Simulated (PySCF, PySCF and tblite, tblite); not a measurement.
# C₅H₇NO₂: conformers and averaged spectra

Aim: find the conformers of C₅H₇NO₂ (`N#CC1COCOC1`), weigh them, and average their properties.

Programs: PySCF 2.14.0 with density-fitted response routines of our own, and tblite 0.8.0. All values are computed, except where a source is named. Atoms count from 0 throughout.

## Step 1: The starting structure

15 atoms, charge 0, multiplicity 1; geometry from: MMFF94s geometry.

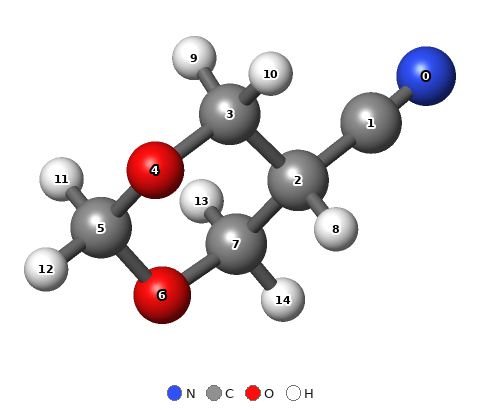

The starting geometry (nitrogen blue, carbon grey, oxygen red, hydrogen white), atoms numbered.

## Step 2: GFN2-xTB relaxation, conformer 1

Job settings and geometry (Å):

```
{"job": {"xc": "GFN2-xTB", "basis": "xTB", "kind": "relax"}, "charge": 0, "multiplicity": 1}
N     -2.846400    -1.384700     1.153700
C     -2.039500    -0.804000     0.558400
C     -0.977300    -0.094700    -0.155900
C     -0.321400     0.960400     0.721800
O      0.763500     1.573400     0.050600
C      1.717900     0.611800    -0.383200
O      1.152200    -0.328100    -1.283000
C      0.092400    -1.046900    -0.656100
H     -1.405900     0.423000    -1.027900
H      0.048100     0.517200     1.671500
H     -1.038100     1.735600     1.002800
H      2.167500     0.101600     0.484100
H      2.514600     1.143300    -0.900500
H      0.500600    -1.670400     0.146400
H     -0.332900    -1.729300    -1.404700
```

On the command line:

```sh
$ OMP_NUM_THREADS=1 python ens_run.py task.json out
```

The driver reads the study from task.json and runs its stages one after another.

Log:

```text
step      E/eV     max force
  0    -688.08012    2.080
  1    -688.05891    5.438
  2    -688.14325    0.549
  3    -688.15410    0.321
  4    -688.16474    0.276
  5    -688.17624    0.323
  6    -688.17929    0.173
  7    -688.18063    0.077
  8    -688.18137    0.121
  9    -688.18191    0.082
 10    -688.18222    0.041
 11    -688.18245    0.042
 12    -688.18268    0.068
 13    -688.18290    0.058
 14    -688.18307    0.031
 15    -688.18307    0.031
 16    -688.18313    0.045
 17    -688.18319    0.111
 18    -688.18330    0.020
 19    -688.18334    0.024
 20    -688.18342    0.026
 21    -688.18346    0.023
 22    -688.18352    0.017
 23    -688.18355    0.019
 24    -688.18358    0.018
 25    -688.18361    0.022
 26    -688.18364    0.018
 27    -688.18366    0.013
 28    -688.18367    0.010
 29    -688.18368    0.008
 30    -688.18369    0.008
 31    -688.18369    0.005
 32    -688.18370    0.004
 33    -688.18370    0.004
 34    -688.18370    0.008
 35    -688.18371    0.011
 36    -688.18371    0.011
 37    -688.18372    0.008
 38    -688.18372    0.009
 39    -688.18373    0.010
 40    -688.18374    0.012
 41    -688.18375    0.009
 42    -688.18376    0.006
 43    -688.18376    0.005
 44    -688.18376    0.005
 45    -688.18377    0.006
 46    -688.18377    0.005
 47    -688.18377    0.003
```

The energy fell by 0.104 eV, and the atoms moved 0.04 Å (root mean square).

GFN2-xTB relaxation, conformer 2:

Job settings and geometry (Å):

```
{"job": {"xc": "GFN2-xTB", "basis": "xTB", "kind": "relax"}, "charge": 0, "multiplicity": 1}
N      2.876200     0.056100    -1.350400
C      1.988500    -0.066300    -0.606700
C      0.944100    -0.262900     0.412900
C      0.230000     1.068400     0.696900
O     -0.657900     1.441100    -0.335100
C     -1.602500     0.417100    -0.632100
O     -0.950600    -0.766300    -1.070100
C     -0.076200    -1.287300    -0.060200
H      1.421200    -0.626300     1.326800
H      0.946200     1.873700     0.853100
H     -0.353700     0.978300     1.630700
H     -2.244900     0.765800    -1.439300
H     -2.238200     0.218700     0.251900
H      0.414900    -2.179800    -0.480400
H     -0.701600    -1.622200     0.780100
```

Log:

```text
step      E/eV     max force
  0    -687.97627    2.819
  1    -687.88522    8.009
  2    -688.06176    0.557
  3    -688.07248    0.319
  4    -688.09399    0.442
  5    -688.09925    0.267
  6    -688.10219    0.131
  7    -688.10366    0.148
  8    -688.10469    0.107
  9    -688.10506    0.059
 10    -688.10526    0.057
 11    -688.10548    0.065
 12    -688.10582    0.079
 13    -688.10620    0.062
 14    -688.10653    0.040
 15    -688.10678    0.047
 16    -688.10709    0.060
 17    -688.10754    0.083
 18    -688.10813    0.088
 19    -688.10869    0.066
 20    -688.10910    0.049
 21    -688.10939    0.048
 22    -688.10963    0.036
 23    -688.10963    0.036
 24    -688.10969    0.113
 25    -688.10982    0.034
 26    -688.10989    0.030
 27    -688.11021    0.037
 28    -688.11038    0.040
 29    -688.11057    0.031
 30    -688.11069    0.029
 31    -688.11079    0.024
 32    -688.11087    0.024
 33    -688.11096    0.025
 34    -688.11103    0.021
 35    -688.11110    0.018
 36    -688.11115    0.019
 37    -688.11120    0.019
 38    -688.11124    0.016
 39    -688.11128    0.014
 40    -688.11131    0.017
 41    -688.11135    0.017
 42    -688.11140    0.022
 43    -688.11146    0.024
 44    -688.11153    0.021
 45    -688.11159    0.025
 46    -688.11166    0.021
 47    -688.11173    0.017
 48    -688.11177    0.018
 49    -688.11181    0.015
 50    -688.11183    0.011
 51    -688.11185    0.011
 52    -688.11187    0.007
 53    -688.11187    0.006
 54    -688.11188    0.006
 55    -688.11189    0.006
 56    -688.11189    0.006
 57    -688.11190    0.005
 58    -688.11190    0.004
 59    -688.11190    0.005
 60    -688.11191    0.007
 61    -688.11191    0.006
 62    -688.11192    0.003
```

The energy fell by 0.136 eV, and the atoms moved 0.08 Å (root mean square).

GFN2-xTB relaxation, conformer 3:

Job settings and geometry (Å):

```
{"job": {"xc": "GFN2-xTB", "basis": "xTB", "kind": "relax"}, "charge": 0, "multiplicity": 1}
N      3.217100     0.123600     0.707300
C      2.188300     0.064200     0.140600
C      0.931400    -0.042700    -0.575300
C      0.132400    -1.245200    -0.102700
O     -1.253900    -1.049700    -0.354800
C     -1.773900     0.019300     0.429600
O     -0.821600     1.058600     0.690600
C      0.082800     1.226800    -0.397100
H      1.151400    -0.146100    -1.646500
H      0.262700    -1.453700     0.981900
H      0.453600    -2.154600    -0.630400
H     -2.117300    -0.384400     1.392300
H     -2.637900     0.448800    -0.076300
H      0.695300     2.108100    -0.213100
H     -0.514600     1.435200    -1.303500
```

Log:

```text
step      E/eV     max force
  0    -687.81944    3.939
  1    -687.48356   13.644
  2    -687.94088    1.003
  3    -687.95550    0.364
  4    -687.98163    0.891
  5    -687.99155    0.729
  6    -687.99824    0.201
  7    -688.00011    0.143
  8    -688.00206    0.270
  9    -688.00307    0.188
 10    -688.00356    0.053
 11    -688.00380    0.065
 12    -688.00407    0.113
 13    -688.00433    0.104
 14    -688.00452    0.052
 15    -688.00463    0.035
 16    -688.00463    0.035
 17    -688.00467    0.078
 18    -688.00478    0.019
 19    -688.00481    0.018
 20    -688.00486    0.024
 21    -688.00492    0.028
 22    -688.00497    0.021
 23    -688.00501    0.016
 24    -688.00505    0.018
 25    -688.00508    0.018
 26    -688.00511    0.015
 27    -688.00513    0.012
 28    -688.00515    0.008
 29    -688.00515    0.007
 30    -688.00516    0.006
 31    -688.00516    0.004
```

Relaxing gained 0.186 eV and moved the atoms by 0.05 Å on average (rms).

## Step 3: DFT optimisation, start 1: PBE0-D3(BJ)/def2-SVP

Job settings and geometry (Å):

```
{"job": {"kind": "geom", "xc": "PBE0", "basis": "def2-SVP", "d3": "d3bj", "grid": 1, "maxiter": 40}, "charge": 0, "multiplicity": 1}
N     -2.832821    -1.362750     1.127767
C     -2.027057    -0.795716     0.548609
C     -0.994363    -0.090417    -0.163059
C     -0.306519     0.955166     0.739345
O      0.762405     1.558879     0.047824
C      1.693062     0.611522    -0.382327
O      1.147957    -0.326084    -1.261273
C      0.104118    -1.054715    -0.657238
H     -1.432009     0.421274    -1.028027
H      0.061087     0.463771     1.654824
H     -0.991952     1.759283     1.012101
H      2.133279     0.092024     0.495004
H      2.466202     1.150954    -0.931784
H      0.489861    -1.637930     0.194680
H     -0.277664    -1.737271    -1.418360
```

Log:

```text
step      E/eV     max force
  0    -10861.92543   1.9479
  1    -10861.96019   0.1130
  2    -10861.96070   0.0196
```

Run time: 23 s. Hardware: 1 thread of Arm Neoverse V2, shared host; peak memory 0.58 GiB.

Gain 0.035 eV; displacement 0.01 Å root mean square.

## Step 4: DFT optimisation, start 2: PBE0-D3(BJ)/def2-SVP

Job settings and geometry (Å):

```
{"job": {"kind": "geom", "xc": "PBE0", "basis": "def2-SVP", "d3": "d3bj", "grid": 1, "maxiter": 40}, "charge": 0, "multiplicity": 1}
N      2.722263     0.107097    -1.433489
C      1.939018    -0.054995    -0.618379
C      0.956237    -0.264373     0.420574
C      0.212916     1.051065     0.733610
O     -0.625133     1.426966    -0.333234
C     -1.533155     0.417463    -0.653508
O     -0.916787    -0.769084    -1.051538
C     -0.098552    -1.294945    -0.033813
H      1.470712    -0.626170     1.317154
H      0.910342     1.877766     0.880641
H     -0.384422     0.907183     1.649540
H     -2.117023     0.773088    -1.503696
H     -2.196858     0.220794     0.216559
H      0.370205    -2.188741    -0.449721
H     -0.714176    -1.575125     0.837386
```

Log:

```text
step      E/eV     max force
  0    -10861.87659   2.0004
  1    -10861.91398   0.1591
  2    -10861.91485   0.0378
  3    -10861.91490   0.0102
```

It took 29 s on 1 thread of Arm Neoverse V2, shared host; peak memory 0.58 GiB.

The energy fell by 0.038 eV, and the atoms moved 0.02 Å (root mean square).

## Step 5: DFT optimisation, start 3: PBE0-D3(BJ)/def2-SVP

Job settings and geometry (Å):

```
{"job": {"kind": "geom", "xc": "PBE0", "basis": "def2-SVP", "d3": "d3bj", "grid": 1, "maxiter": 40}, "charge": 0, "multiplicity": 1}
N      3.162898     0.141076     0.713685
C      2.186908     0.058390     0.124875
C      0.947385    -0.042534    -0.603472
C      0.119882    -1.251272    -0.098978
O     -1.245178    -1.022780    -0.357772
C     -1.750876     0.018997     0.430695
O     -0.809766     1.020837     0.693623
C      0.064960     1.217335    -0.390018
H      1.174708    -0.152301    -1.668554
H      0.285869    -1.391927     0.978407
H      0.387940    -2.165721    -0.628627
H     -2.075960    -0.348096     1.417134
H     -2.617054     0.417172    -0.122334
H      0.670472     2.089741    -0.139584
H     -0.506600     1.419072    -1.306558
```

Log:

```text
step      E/eV     max force
  0    -10861.67991   1.9558
  1    -10861.71973   0.1202
  2    -10861.72047   0.0246
```

Wall time 22 s (1 thread of Arm Neoverse V2, shared host); peak memory 0.58 GiB.

The energy fell by 0.041 eV, and the atoms moved 0.03 Å (root mean square).

## Step 6: Shieldings, conformer 1: PBE0/pcSseg-1

Job settings and geometry (Å):

```
{"job": {"xc": "PBE0", "basis": "pcSseg-1", "kind": "nmr", "pop": true}, "charge": 0, "multiplicity": 1}
N     -2.855904    -1.369439     1.132911
C     -2.032203    -0.799560     0.552580
C     -0.975369    -0.093005    -0.154092
C     -0.299409     0.964131     0.736308
O      0.759711     1.554969     0.039490
C      1.692006     0.614120    -0.386706
O      1.143165    -0.317950    -1.262317
C      0.112979    -1.052736    -0.665667
H     -1.415155     0.422163    -1.024386
H      0.059457     0.479248     1.667360
H     -1.004810     1.759044     1.014127
H      2.127342     0.090598     0.495196
H      2.477153     1.153402    -0.931207
H      0.495331    -1.654194     0.184452
H     -0.288707    -1.742802    -1.419964
```

Log:

```text
coarse grid: 13008 points
cycle   1  E = -399.2234404624  dE =  1.322e+00  |g| = 7.918e-01  |ddm| = 3.524e+00
cycle   2  E = -398.9723507976  dE =  2.511e-01  |g| = 1.376e+00  |ddm| = 1.724e+00
cycle   3  E = -399.3276523645  dE = -3.553e-01  |g| = 2.571e-01  |ddm| = 1.210e+00
cycle   4  E = -399.3400129520  dE = -1.236e-02  |g| = 9.069e-02  |ddm| = 2.067e-01
cycle   5  E = -399.3416157003  dE = -1.603e-03  |g| = 1.345e-02  |ddm| = 7.139e-02
cycle   6  E = -399.3416545603  dE = -3.886e-05  |g| = 3.904e-03  |ddm| = 1.644e-02
cycle   7  E = -399.3416579868  dE = -3.426e-06  |g| = 6.889e-04  |ddm| = 3.786e-03
final grid: 127056 points
cycle   8  E = -399.4108401100  dE = -2.944e-05  |g| = 1.341e-02  |ddm| = 3.063e-02
cycle   9  E = -399.4108082639  dE =  3.185e-05  |g| = 1.914e-02  |ddm| = 2.001e-02
cycle  10  E = -399.4108716155  dE = -6.335e-05  |g| = 1.192e-03  |ddm| = 1.263e-02
cycle  11  E = -399.4108718606  dE = -2.452e-07  |g| = 5.530e-04  |ddm| = 1.287e-03
cycle  12  E = -399.4108719171  dE = -5.648e-08  |g| = 1.931e-04  |ddm| = 4.493e-04
cycle  13  E = -399.4108719252  dE = -8.066e-09  |g| = 3.973e-05  |ddm| = 1.658e-04
cycle  14  E = -399.4108719255  dE = -3.429e-10  |g| = 6.876e-06  |ddm| = 4.249e-05
converged SCF energy = -399.4108719255

GIAO shielding tensors (ppm)
atom      isotropic    diamagn.    paramagn.     s11        s22        s33       span
  0 N      -45.441     339.291    -384.732   -220.119   -212.937    296.733    516.852
  1 C       62.599     259.789    -197.189    -54.492    -51.864    294.154    348.646
  2 C      157.806     251.473     -93.667    144.378    151.489    177.552     33.174
  3 C      115.374     244.263    -128.889     91.838    102.622    151.661     59.823
  4 O      260.654     395.488    -134.834    177.917    280.608    323.437    145.519
  5 C       89.755     243.229    -153.475     69.444     90.346    109.475     40.032
  6 O      260.639     395.487    -134.848    177.938    280.550    323.428    145.490
  7 C      115.386     244.252    -128.865     91.850    102.621    151.689     59.839
  8 H       28.667      29.419      -0.752     25.245     27.730     33.027      7.782
  9 H       27.897      29.809      -1.913     23.901     28.051     31.737      7.836
 10 H       27.120      28.447      -1.327     22.938     26.837     31.587      8.650
 11 H       26.930      29.008      -2.078     22.275     26.676     31.840      9.565
 12 H       26.340      27.127      -0.788     22.185     25.233     31.601      9.416
 13 H       27.898      29.806      -1.908     23.899     28.055     31.740      7.841
 14 H       27.123      28.443      -1.320     22.937     26.839     31.592      8.655
```

It took 16 s on 1 thread of Arm Neoverse V2, shared host; peak memory 0.98 GiB.

This run: HOMO -8.32 eV, LUMO 0.44 eV; dipole 2.51 D.

## Step 7: Single-point energy, conformer 1: PBE0/def2-TZVP

The job, as its differences from that of step 6:

```diff
@@ -1,2 +1,2 @@
-{"job": {"xc": "PBE0", "basis": "pcSseg-1", "kind": "nmr", "pop": true}, "charge": 0, "multiplicity": 1}
+{"job": {"xc": "PBE0", "basis": "def2-TZVP", "kind": "sp"}, "charge": 0, "multiplicity": 1}
 N     -2.855904    -1.369439     1.132911
```

Log:

```text
coarse grid: 13008 points
cycle   1  E = -399.4955763722  dE =  1.310e+00  |g| = 8.111e-01  |ddm| = 3.054e+00
cycle   2  E = -399.2232289707  dE =  2.723e-01  |g| = 1.432e+00  |ddm| = 2.305e+00
cycle   3  E = -399.6041436759  dE = -3.809e-01  |g| = 2.548e-01  |ddm| = 1.649e+00
cycle   4  E = -399.6157135269  dE = -1.157e-02  |g| = 1.032e-01  |ddm| = 2.385e-01
cycle   5  E = -399.6177691090  dE = -2.056e-03  |g| = 1.707e-02  |ddm| = 1.120e-01
cycle   6  E = -399.6178329732  dE = -6.386e-05  |g| = 4.030e-03  |ddm| = 2.463e-02
cycle   7  E = -399.6178365403  dE = -3.567e-06  |g| = 8.589e-04  |ddm| = 4.846e-03
final grid: 127056 points
cycle   8  E = -399.6064675568  dE = -7.680e-05  |g| = 1.318e-02  |ddm| = 1.043e-01
cycle   9  E = -399.6064361097  dE =  3.145e-05  |g| = 1.889e-02  |ddm| = 1.991e-02
cycle  10  E = -399.6064969795  dE = -6.087e-05  |g| = 1.369e-03  |ddm| = 1.205e-02
cycle  11  E = -399.6064972722  dE = -2.927e-07  |g| = 7.035e-04  |ddm| = 2.072e-03
cycle  12  E = -399.6064973571  dE = -8.489e-08  |g| = 2.830e-04  |ddm| = 7.141e-04
cycle  13  E = -399.6064973744  dE = -1.732e-08  |g| = 5.915e-05  |ddm| = 2.838e-04
cycle  14  E = -399.6064973752  dE = -7.560e-10  |g| = 9.132e-06  |ddm| = 7.710e-05
converged SCF energy = -399.6064973752
```

It took 19 s on 1 thread of Arm Neoverse V2, shared host; peak memory 1.1 GiB.

In short: HOMO -8.32 eV, LUMO 0.45 eV; dipole 2.67 D.

## Step 8: Shieldings, conformer 2: PBE0/pcSseg-1

Job settings and geometry (Å):

```
{"job": {"xc": "PBE0", "basis": "pcSseg-1", "kind": "nmr", "pop": false}, "charge": 0, "multiplicity": 1}
N      2.751001     0.108771    -1.459702
C      1.945610    -0.047968    -0.644154
C      0.947907    -0.256810     0.402420
C      0.204023     1.046992     0.733749
O     -0.620842     1.420085    -0.331196
C     -1.528821     0.418979    -0.660444
O     -0.909282    -0.764839    -1.047757
C     -0.105540    -1.288900    -0.031220
H      1.472608    -0.620824     1.301746
H      0.901709     1.874203     0.921433
H     -0.392799     0.877479     1.654228
H     -2.116968     0.776858    -1.514630
H     -2.198209     0.221908     0.209702
H      0.361070    -2.206476    -0.414072
H     -0.715881    -1.551468     0.857984
```

Log:

```text
coarse grid: 13008 points
cycle   1  E = -399.2155033508  dE =  1.333e+00  |g| = 8.048e-01  |ddm| = 3.499e+00
cycle   2  E = -398.9556228643  dE =  2.599e-01  |g| = 1.394e+00  |ddm| = 1.744e+00
cycle   3  E = -399.3262473924  dE = -3.706e-01  |g| = 2.591e-01  |ddm| = 1.217e+00
cycle   4  E = -399.3387283260  dE = -1.248e-02  |g| = 9.430e-02  |ddm| = 2.121e-01
cycle   5  E = -399.3404388073  dE = -1.710e-03  |g| = 1.340e-02  |ddm| = 7.058e-02
cycle   6  E = -399.3404749011  dE = -3.609e-05  |g| = 4.563e-03  |ddm| = 1.539e-02
cycle   7  E = -399.3404795003  dE = -4.599e-06  |g| = 5.904e-04  |ddm| = 3.799e-03
final grid: 127056 points
cycle   8  E = -399.4089495516  dE = -2.897e-05  |g| = 1.369e-02  |ddm| = 2.872e-02
cycle   9  E = -399.4089176911  dE =  3.186e-05  |g| = 1.937e-02  |ddm| = 1.942e-02
cycle  10  E = -399.4089826593  dE = -6.497e-05  |g| = 1.183e-03  |ddm| = 1.204e-02
cycle  11  E = -399.4089829498  dE = -2.905e-07  |g| = 3.996e-04  |ddm| = 1.359e-03
cycle  12  E = -399.4089829712  dE = -2.139e-08  |g| = 2.369e-04  |ddm| = 3.768e-04
cycle  13  E = -399.4089829831  dE = -1.191e-08  |g| = 3.652e-05  |ddm| = 1.764e-04
cycle  14  E = -399.4089829834  dE = -2.701e-10  |g| = 7.876e-06  |ddm| = 4.261e-05
converged SCF energy = -399.4089829834

GIAO shielding tensors (ppm)
atom      isotropic    diamagn.    paramagn.     s11        s22        s33       span
  0 N      -40.636     339.592    -380.228   -220.177   -205.669    303.939    524.116
  1 C       59.161     259.383    -200.222    -61.605    -51.505    290.593    352.198
  2 C      155.732     251.425     -95.693    145.378    150.428    171.391     26.013
  3 C      115.264     243.897    -128.633     93.751    107.209    144.832     51.080
  4 O      266.047     395.323    -129.277    181.851    284.080    332.209    150.358
  5 C       89.244     242.428    -153.184     68.144     89.592    109.997     41.853
  6 O      265.976     395.330    -129.355    181.840    283.862    332.225    150.385
  7 C      115.188     243.927    -128.739     93.679    107.183    144.701     51.021
  8 H       29.565      29.641      -0.076     24.738     28.466     35.490     10.752
  9 H       27.106      28.528      -1.422     23.477     25.967     31.873      8.396
 10 H       27.808      29.654      -1.846     23.773     27.015     32.636      8.863
 11 H       26.180      27.295      -1.115     21.968     25.230     31.341      9.373
 12 H       26.862      28.695      -1.833     21.848     26.887     31.852     10.004
 13 H       27.104      28.542      -1.438     23.478     25.964     31.869      8.391
 14 H       27.808      29.664      -1.855     23.778     27.015     32.632      8.855
```

Run time: 16 s. Hardware: 1 thread of Arm Neoverse V2, shared host; peak memory 0.97 GiB.

Key values: HOMO -8.27 eV, LUMO 0.50 eV; dipole 5.20 D.

## Step 9: Single-point energy, conformer 2: PBE0/def2-TZVP

The job, as its differences from that of step 8:

```diff
@@ -1,2 +1,2 @@
-{"job": {"xc": "PBE0", "basis": "pcSseg-1", "kind": "nmr", "pop": false}, "charge": 0, "multiplicity": 1}
+{"job": {"xc": "PBE0", "basis": "def2-TZVP", "kind": "sp"}, "charge": 0, "multiplicity": 1}
 N      2.751001     0.108771    -1.459702
```

Log:

```text
coarse grid: 13008 points
cycle   1  E = -399.4860516004  dE =  1.322e+00  |g| = 8.251e-01  |ddm| = 3.115e+00
cycle   2  E = -399.2022078196  dE =  2.838e-01  |g| = 1.454e+00  |ddm| = 2.258e+00
cycle   3  E = -399.6018151637  dE = -3.996e-01  |g| = 2.548e-01  |ddm| = 1.692e+00
cycle   4  E = -399.6131751041  dE = -1.136e-02  |g| = 1.087e-01  |ddm| = 2.444e-01
cycle   5  E = -399.6154516177  dE = -2.277e-03  |g| = 1.630e-02  |ddm| = 1.112e-01
cycle   6  E = -399.6155052780  dE = -5.366e-05  |g| = 4.828e-03  |ddm| = 1.993e-02
cycle   7  E = -399.6155103441  dE = -5.066e-06  |g| = 7.005e-04  |ddm| = 5.044e-03
final grid: 127056 points
cycle   8  E = -399.6036374810  dE = -7.682e-05  |g| = 1.323e-02  |ddm| = 1.081e-01
cycle   9  E = -399.6036070634  dE =  3.042e-05  |g| = 1.878e-02  |ddm| = 1.937e-02
cycle  10  E = -399.6036676030  dE = -6.054e-05  |g| = 1.407e-03  |ddm| = 1.086e-02
cycle  11  E = -399.6036679617  dE = -3.587e-07  |g| = 6.019e-04  |ddm| = 2.275e-03
cycle  12  E = -399.6036680146  dE = -5.293e-08  |g| = 3.237e-04  |ddm| = 6.767e-04
cycle  13  E = -399.6036680370  dE = -2.241e-08  |g| = 5.236e-05  |ddm| = 2.890e-04
cycle  14  E = -399.6036680376  dE = -5.560e-10  |g| = 1.013e-05  |ddm| = 9.364e-05
converged SCF energy = -399.6036680376
```

Wall time 20 s (1 thread of Arm Neoverse V2, shared host); peak memory 1.1 GiB.

Key values: HOMO -8.27 eV, LUMO 0.43 eV; dipole 5.17 D.

[end of part 1 of 2]
